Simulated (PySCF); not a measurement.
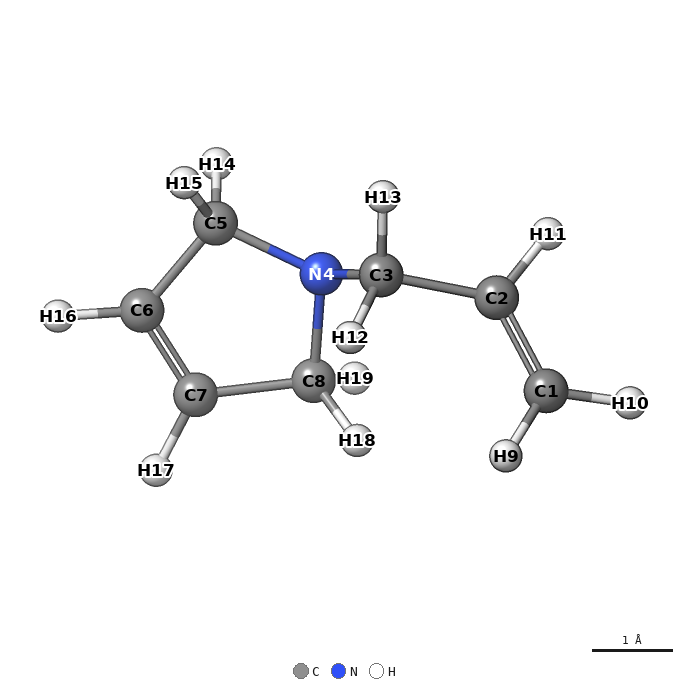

The atoms are numbered. Geometry: a frame of a GFN2-xTB molecular-dynamics simulation, not a minimum.

### What is the geometry at C6?

C6 has 3 neighbours (C5 at 1.46, C7 at 1.29, H16 at 1.07 Å); the arrangement is trigonal planar.

### What is the geometry at C3?

C3 has 4 neighbours (C2 at 1.49, N4 at 1.50, H12 at 1.12, H13 at 1.07 Å); the arrangement is tetrahedral.

### What is the geometry at N4?

N4 has 3 neighbours (C3 at 1.50, C5 at 1.47, C8 at 1.48 Å); the arrangement is trigonal pyramidal.

### What is the geometry at C2?

C2 has 3 neighbours (C1 at 1.34, C3 at 1.49, H11 at 1.09 Å); the arrangement is trigonal planar.

### What is the dihedral angle C2–C3–N4–C5?

163° in size, that is anti.

Timing: the PBE0/pcSseg-1 NMR shielding run behind this (19 atoms in its input) took 73 s of wall time on one thread (processor not recorded).
